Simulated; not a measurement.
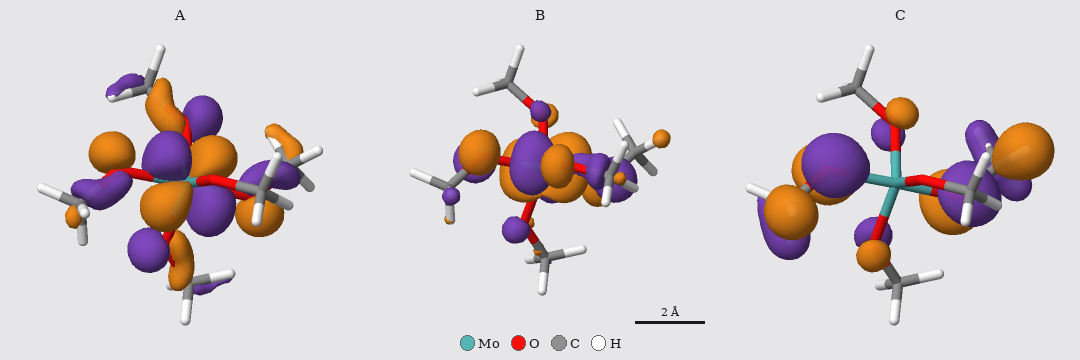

Figure 1: C$_{5}$H$_{15}$MoO$_{5}$ (doublet). Three frontier orbitals at ±0.1 Å⁻³ᐟ² (orange and purple are the two phases), in no order.

Geometry: r2SCAN-D4/def2-SVP; core potentials replace the inner electrons of Mo.

Theory: UKS PBE0-D4/def2-TZVP.

```yaml
atoms:
  - { symbol: Mo, position_ang: [-0.0895, 0.1271, -0.1915] }
  - { symbol: O, position_ang: [0.1513, -0.1597, 1.7131] }
  - { symbol: C, position_ang: [1.0749, 0.3748, 2.6194] }
  - { symbol: H, position_ang: [1.9981, 0.6974, 2.1037] }
  - { symbol: H, position_ang: [1.3319, -0.3750, 3.3898] }
  - { symbol: H, position_ang: [0.6480, 1.2547, 3.1392] }
  - { symbol: O, position_ang: [-0.1342, 0.2395, -2.1125] }
  - { symbol: C, position_ang: [-0.9091, -0.4877, -3.0220] }
  - { symbol: H, position_ang: [-1.0140, -1.5401, -2.6952] }
  - { symbol: H, position_ang: [-0.4441, -0.4659, -4.0237] }
  - { symbol: H, position_ang: [-1.9235, -0.0515, -3.1055] }
  - { symbol: O, position_ang: [1.6778, 0.7911, -0.2161] }
  - { symbol: C, position_ang: [2.5077, 1.1540, -1.3005] }
  - { symbol: H, position_ang: [1.9768, 1.0590, -2.2616] }
  - { symbol: H, position_ang: [3.3999, 0.5042, -1.3088] }
  - { symbol: H, position_ang: [2.8396, 2.1978, -1.1649] }
  - { symbol: O, position_ang: [-1.4888, 1.3212, 0.0870] }
  - { symbol: C, position_ang: [-2.2443, 1.6873, 1.2160] }
  - { symbol: H, position_ang: [-3.3074, 1.4514, 1.0409] }
  - { symbol: H, position_ang: [-2.1491, 2.7732, 1.3845] }
  - { symbol: H, position_ang: [-1.8937, 1.1425, 2.1104] }
  - { symbol: O, position_ang: [-0.3907, -1.7260, -0.3771] }
  - { symbol: C, position_ang: [-0.4002, -2.7761, 0.5635] }
  - { symbol: H, position_ang: [0.4097, -3.4875, 0.3262] }
  - { symbol: H, position_ang: [-1.3627, -3.3120, 0.4967] }
  - { symbol: H, position_ang: [-0.2646, -2.3937, 1.5890] }
```

> Which picture is the HOMO−1, the HOMO and the LUMO? All are α orbitals.

C is the HOMO−1 (α) (−7.45 eV). It lies mainly on O2 (about 30 %), O7 (about 30 %), C3 (about 5 %) and C8 (about 5 %). A is the HOMO (α) (−5.66 eV). It lies mainly on Mo1 (about 60 %), O2 (about 10 %), O7 (about 10 %) and O12 (about 5 %). B is the LUMO (α) (−2.25 eV). By Hirshfeld shares it lies mainly on Mo1 (about 60 %), O2 (about 10 %) and O7 (about 10 %).

> What is the gap between the highest occupied and lowest empty α orbitals?

3.41 eV between the orbital energies.

The PBE0-D4/def2-TZVP single point behind this (26 atoms in its input) took 42 s (wall time) on 4 threads of Arm Neoverse V1. Launch command: `dft run in.yaml --threads 4 --pin off --events-out ev --progress --plain --max-ram 6963MiB`. The host was shared, so the time is rough. The program was a development build.
